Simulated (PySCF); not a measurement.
**C$_{4}$H$_{13}$FOSi$_{3}$ (SMILES CO[SiH2]/C(=C\F)[SiH2][SiH2]C): density, localisation and related maps**

Input

```
{"job": {"kind": "nmr", "xc": "PBE0", "basis": "pcSseg-1"}, "charge": 0, "multiplicity": 1}
C     -2.288760     1.582641    -0.156060
O     -1.484556     0.999004    -1.137357
Si    -1.222650    -0.576764    -1.436618
C     -0.430771    -1.430715     0.063563
C     -1.166123    -1.720757     1.120827
F     -2.498765    -1.461985     1.178880
Si     1.422333    -1.793034     0.103027
Si     2.652499     0.170549     0.040328
C      1.587278     1.679086     0.489759
H     -2.010963     1.231086     0.840400
H     -2.150399     2.663682    -0.205818
H     -3.340872     1.344722    -0.326062
H     -2.455110    -1.286207    -1.785020
H     -0.258675    -0.432477    -2.517185
H     -0.836909    -2.181966     2.043061
H      1.669273    -2.620746     1.296730
H      1.675121    -2.671784    -1.048823
H      3.791880     0.135481     0.974862
H      3.242884     0.417227    -1.284836
H      2.151656     2.604728     0.419126
H      1.205662     1.606374     1.505242
H      0.735557     1.761241    -0.178877
```

Command:

```sh
OMP_NUM_THREADS=1 python probes_run.py task.json out
```

Geometry: GFN2-xTB.

Method: PBE0/pcSseg-1, SCF density, gas phase, non-relativistic in PySCF 2.14.0.

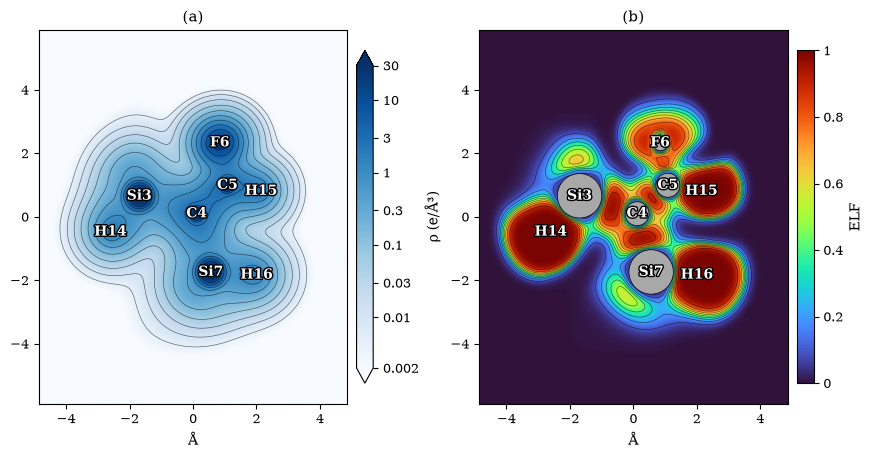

Figure 1. (a) total electron density; (b) electron localisation function on the plane of atoms C4, C5 and H15. Grey discs cover the atomic cores in the ELF map.

Q: Read the bonding off the picture.

A: The plane passes through Si, C, F and H nuclei. C–C (1.32 Å): ρ at the midpoint is about 2.3 e/Å³; the ELF peaks at about 0.90 between the atoms; a multiple bond. C–F (1.36 Å): ρ is about 2.2 e/Å³ halfway, with its minimum of 1.7 e/Å³ about 0.5 Å from C; the ELF peaks at about 0.85 between the atoms, as expected for a shared but strongly polarised pair. C–Si (1.89 Å): ρ is about 0.89 e/Å³ halfway; the ELF peaks at about 0.95 between the atoms; a shared electron pair. C–H (1.08 Å): the density is about 2.1 e/Å³ at the midpoint; the ELF climbs to about 1 towards the hydrogen, as it does in any bond to H; an ordinary covalent bond to hydrogen. The ELF also peaks beside F6, away from the bonds: lone-pair regions.

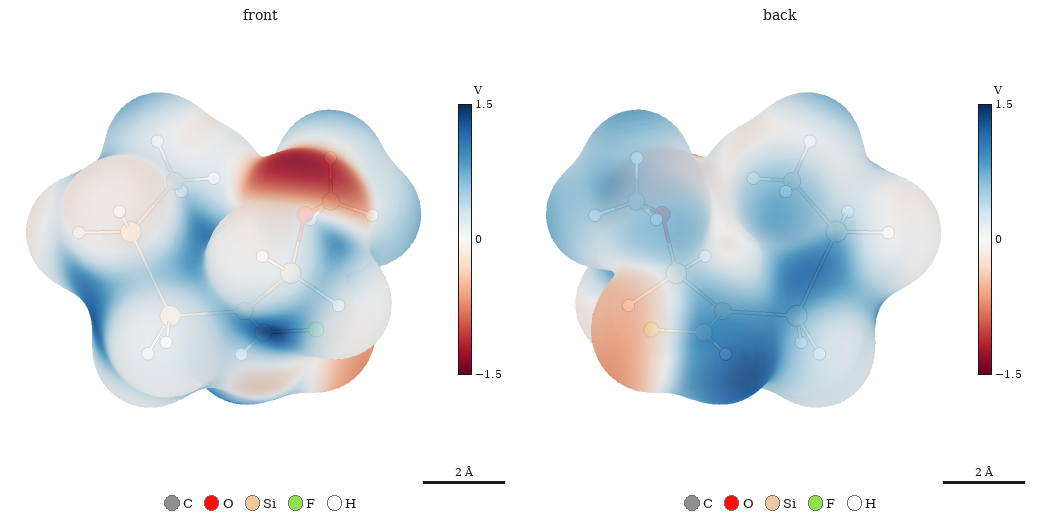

Figure 2. The electrostatic potential painted on the density surface at 0.002 e/bohr³, seen from the front and from behind; red is negative and blue positive.

Q: Where is the surface potential most negative and most positive?

A: The most negative region (about −1.2 V) lies over O2, the most positive (about +1.3 V) over Si3 and H15. O2 is a likely acceptor of a hydrogen bond.

Q: How polar is the molecule by this calculation?

A: Its dipole moment is 1.35 D.

Time and hardware: the PBE0/pcSseg-1 NMR shielding run behind this (22 atoms in its input) took 76 s (wall time) on one thread of Arm Neoverse V1, with a peak memory of 1.1 GiB. The host was shared with other jobs.
